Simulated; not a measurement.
**Two runs on C3AlN3**

System: C3AlN3 (Al(CN)3).
Method of run 1: RKS PBE0-D4/def2-TZVP.

The geometry comes from this level: PBE-D4/def2-SVP. Text and figures count atoms from 1; the logs count them from 0 in places.

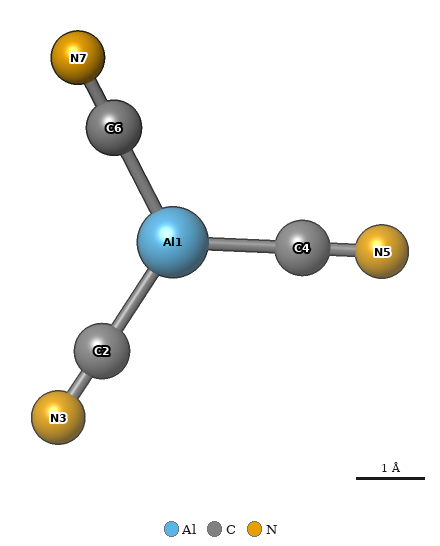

**Figure 1.** The structure as given in the input (ball-and-stick view, seen on its broad side; atoms are numbered from 1 in the order of the input). Sticks mark near contacts. Bond lengths as drawn: Al–C 1.92 Å and C–N 1.18 Å.

### Input file, run 1
```yaml
crystal:
  periodic: [false, false, false]
  atoms:
    - {symbol: Al, position_ang: [-0.000585, 0.001246, 0.000292]}
    - {symbol: C, position_ang: [1.917494, 0.017963, -0.000122]}
    - {symbol: N, position_ang: [3.092713, 0.021958, 0.002246]}
    - {symbol: C, position_ang: [-0.974755, 1.653519, -0.014367]}
    - {symbol: N, position_ang: [-1.570051, 2.666762, -0.025363]}
    - {symbol: C, position_ang: [-0.943687, -1.668947, 0.015137]}
    - {symbol: N, position_ang: [-1.521139, -2.692501, 0.022177]}
basis:
  gaussian: {orbitals: def2-TZVP, initial_orbitals: start.molden}
hamiltonian: {xc: pbe0, dispersion: d4}
scf: {omitted_lower_state_checks: [starts]}
output: {orbitals: {seedname: orbitals}}
```

Command:
```bash
dft run in.yaml --threads 4 --pin off --events-out ev --progress --plain --max-ram 4787MiB
```

Hardware: 4 threads of Arm Neoverse V1, 23 GiB of memory available, shared host.

### Output (run 1)
```
Functional definition: PBE0
  parameter a = 0.25
  parameter kappa = 0.804
  parameter beta = 0.06672455060314922
  exchange = (1 - a)*pbe_x(kappa = kappa, mu = beta*pi^2/3) + a*exact_x
  correlation = pbe_c(beta = beta)
these checks for a lower state are left out or cut short: starts
1284 factors; their error is unknown
mean field evaluation 1: about -14162.9586 eV, gradient 1.6e2 eV
mean field evaluation 2: about -14167.5192 eV, gradient 4.3e0 eV
mean field evaluation 4: about -14167.6082 eV, gradient 3.2e-1 eV
mean field evaluation 8: about -14167.6083 eV, gradient 1.1e-5 eV
mean field -14167.60834395 eV, -520.6500034902 hartree, gradient 1.1e-5 eV, S^2 0.000000; 0 other end points of the search recorded, 0 dependent functions left out
reference -14167.60837398 eV, -520.6500045940 hartree; 26, 26 occupied and 197, 197 virtual orbitals, 1284 factors
Total energy: -14167.75122410 eV, -520.6552542389 hartree
Checks for a lower state left out: starts
```

For run 2 the input was changed thus:
```diff
-  gaussian: {orbitals: def2-TZVP, initial_orbitals: start.molden}
+  gaussian: {orbitals: def2-SVP, initial_orbitals: start.molden}
```

What does this change do to the results?

The total energy of run 2 is 251.7 kcal/mol higher, which measures the change of settings and not a stability. The HOMO goes from −10.65 to −10.56 eV. The LUMO goes from −3.99 to −3.86 eV. The basis functions go from 223 to 102.

### Output (run 2)
```
Functional definition: PBE0
  parameter a = 0.25
  parameter kappa = 0.804
  parameter beta = 0.06672455060314922
  exchange = (1 - a)*pbe_x(kappa = kappa, mu = beta*pi^2/3) + a*exact_x
  correlation = pbe_c(beta = beta)
these checks for a lower state are left out or cut short: starts
1022 factors; integrals over basis functions are off by at most 9.0e-4 eV
mean field evaluation 1: about -14156.3230 eV, gradient 6.5e0 eV
mean field evaluation 2: about -14156.4236 eV, gradient 7.3e-2 eV
mean field evaluation 4: about -14156.6915 eV, gradient 2.5e-3 eV
mean field -14156.69155074 eV, -520.2488187394 hartree, gradient 4.4e-5 eV, S^2 0.000000; 0 other end points of the search recorded, 0 dependent functions left out
reference -14156.69157394 eV, -520.2488195919 hartree; 26, 26 occupied and 76, 76 virtual orbitals, 1022 factors
Total energy: -14156.83442405 eV, -520.2540692368 hartree
Checks for a lower state left out: starts
```

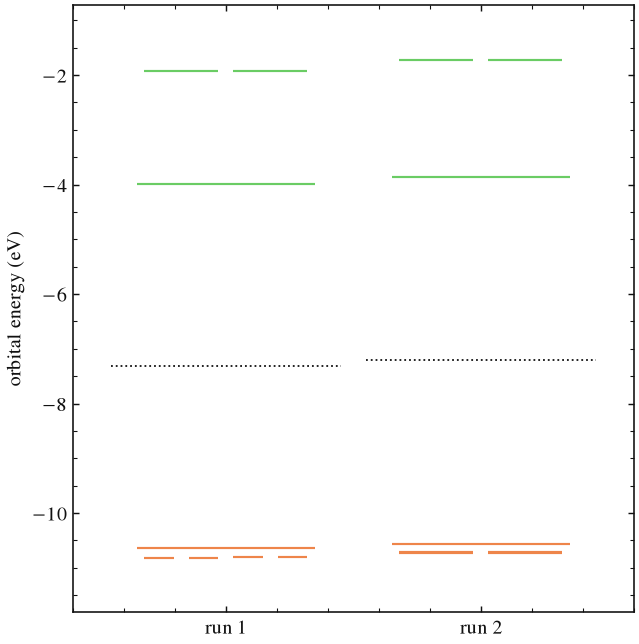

**Figure 2.** The five highest filled and three lowest empty orbital energies of the two runs; the dotted lines part filled from empty levels. The HOMO–LUMO gap is 6.66 eV in run 1 and 6.70 eV in run 2.

### The two runs side by side

| quantity | run 1 | run 2 |
| --- | --- | --- |
| outcome | converged | converged |
| total energy (hartree) | −520.655254 | −520.254069 |
| HOMO (eV) | −10.65 | −10.56 |
| LUMO (eV) | −3.99 | −3.86 |
| basis functions | 223 | 102 |
| wall time (shared host) | 2.7 s | 1.1 s |
